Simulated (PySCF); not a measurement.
## Run report: C5H8O2S, NMR shielding calculation

The run: NMR shielding calculation of C5H8O2S. Method and program: GIAO mPW1PW91/pcSseg-1 NMR shielding, non-relativistic, gas phase (PySCF 2.14.0).

The geometry comes from this level: GFN2-xTB. It belongs to a series of runs on one base structure; here: mPW1PW91/pcSseg-1; conv 1e-06. Figures and captions count atoms from 1; the log counts them from 0 in places.

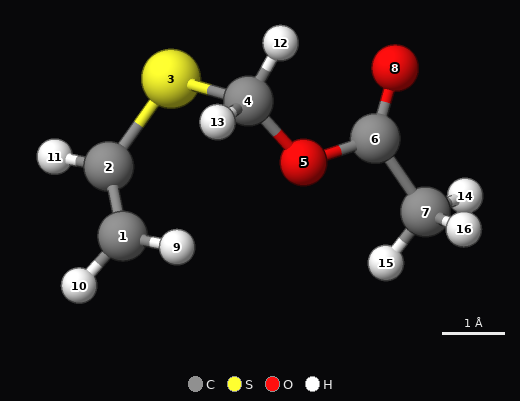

*The structure as given in the input (ball-and-stick view, seen at a tilt; atoms are numbered from 1 in the order of the input).*

Input file:
```
{"job": {"kind": "nmr", "xc": "mPW1PW91", "basis": "pcSseg-1", "pop": false, "scf": {"conv": 1e-06}}, "charge": 0, "multiplicity": 1}
C      2.483736     0.674159    -0.188369
C      2.413256    -0.562044    -0.648964
S      1.207882    -1.780095    -0.269739
C      0.282661    -1.024747     1.105774
O     -0.518339     0.053734     0.691879
C     -1.817845    -0.196868     0.417572
C     -2.510521     1.058093    -0.031249
O     -2.326184    -1.273279     0.552992
H      1.762882     1.088137     0.494052
H      3.283243     1.324623    -0.498312
H      3.126330    -0.959913    -1.354085
H     -0.335794    -1.827648     1.517136
H      0.996157    -0.651721     1.840903
H     -3.336218     0.801817    -0.688366
H     -1.808630     1.718961    -0.530110
H     -2.910215     1.565736     0.844957
```

The first line tells a small driver script what to run in PySCF; the rest is the geometry in Å.

Launched with:
```bash
OMP_NUM_THREADS=1 python <driver script> task.json out
```

What the program printed:
```
final grid: 133184 points
cycle   1  E = -743.6864840595  dE =  1.219e+00  |g| = 9.230e-01  |ddm| = 3.630e+00
cycle   2  E = -743.3599542855  dE =  3.265e-01  |g| = 1.613e+00  |ddm| = 1.621e+00
cycle   3  E = -743.8348641664  dE = -4.749e-01  |g| = 2.769e-01  |ddm| = 1.181e+00
cycle   4  E = -743.8483655405  dE = -1.350e-02  |g| = 8.662e-02  |ddm| = 2.192e-01
cycle   5  E = -743.8495465222  dE = -1.181e-03  |g| = 2.517e-02  |ddm| = 6.866e-02
cycle   6  E = -743.8496849046  dE = -1.384e-04  |g| = 5.968e-03  |ddm| = 2.431e-02
cycle   7  E = -743.8496920389  dE = -7.134e-06  |g| = 2.481e-03  |ddm| = 6.133e-03
cycle   8  E = -743.8496934290  dE = -1.390e-06  |g| = 6.067e-04  |ddm| = 2.189e-03
cycle   9  E = -743.8496935092  dE = -8.021e-08  |g| = 2.310e-04  |ddm| = 7.056e-04
converged SCF energy = -743.8496935092

GIAO shielding tensors (ppm)
atom      isotropic    diamagn.    paramagn.     s11        s22        s33       span
  0 C       72.496     256.598    -184.101    -33.629     79.274    171.844    205.473
  1 C       44.686     259.663    -214.977    -67.868     54.283    147.644    215.512
  2 S      379.359    1057.778    -678.419    198.223    414.911    524.944    326.721
  3 C      119.080     249.262    -130.182     72.537    129.857    154.847     82.310
  4 O      113.481     406.051    -292.569    -66.692    188.075    219.062    285.754
  5 C       11.060     249.703    -238.642    -95.019     56.843     71.357    166.376
  6 C      163.046     249.272     -86.226    142.277    154.795    192.066     49.789
  7 O     -108.309     401.761    -510.070   -402.805   -234.827    312.704    715.508
  8 H       26.145      34.352      -8.207     22.717     25.349     30.368      7.651
  9 H       26.267      28.800      -2.533     23.455     25.115     30.232      6.777
 10 H       25.283      29.480      -4.196     22.668     25.333     27.849      5.181
 11 H       25.473      30.888      -5.415     20.498     26.236     29.685      9.188
 12 H       26.785      30.932      -4.147     21.663     26.894     31.798     10.136
 13 H       29.739      27.564       2.176     25.846     27.926     35.446      9.599
 14 H       29.691      31.131      -1.440     25.071     30.315     33.687      8.616
 15 H       29.467      27.086       2.381     26.480     27.274     34.646      8.166
```

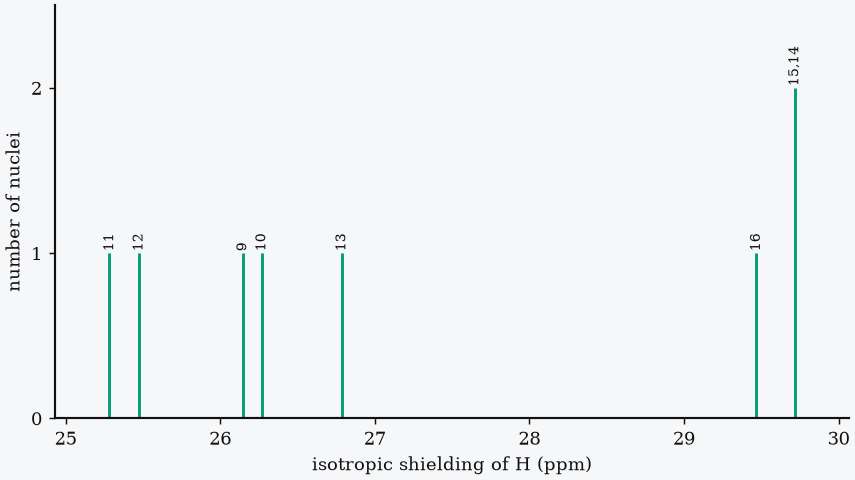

*Isotropic shieldings of the hydrogen nuclei in this fixed geometry, labelled by atom number; shielding grows to the right, so chemical shift grows to the left.*

The least shielded is H11 (25.3 ppm), the most shielded H14 (29.7 ppm).

Summary:

```json
{"quantity": "outcome", "value": "converged"}
{"quantity": "total energy", "value": "−743.849694 hartree"}
{"quantity": "HOMO", "value": "−6.61 eV"}
{"quantity": "LUMO", "value": "−0.05 eV"}
{"quantity": "dipole moment", "value": "2.62 D"}
{"quantity": "isotropic shielding, C", "value": "11.1 to 163.0 ppm"}
{"quantity": "isotropic shielding, S", "value": "379.4 ppm"}
{"quantity": "isotropic shielding, O", "value": "−108.3 to 113.5 ppm"}
{"quantity": "isotropic shielding, H", "value": "25.3 to 29.7 ppm"}
{"quantity": "hardware", "value": "1 CPU thread, shared host"}
{"quantity": "wall time", "value": "25 s"}
{"quantity": "peak memory", "value": "0.84 GiB"}
```

Remarks:

Settings chosen away from the usual ones: mPW1PW91/pcSseg-1; conv 1e-06.

Hardware used: one thread of Arm Neoverse V1. The machine was shared with other jobs.
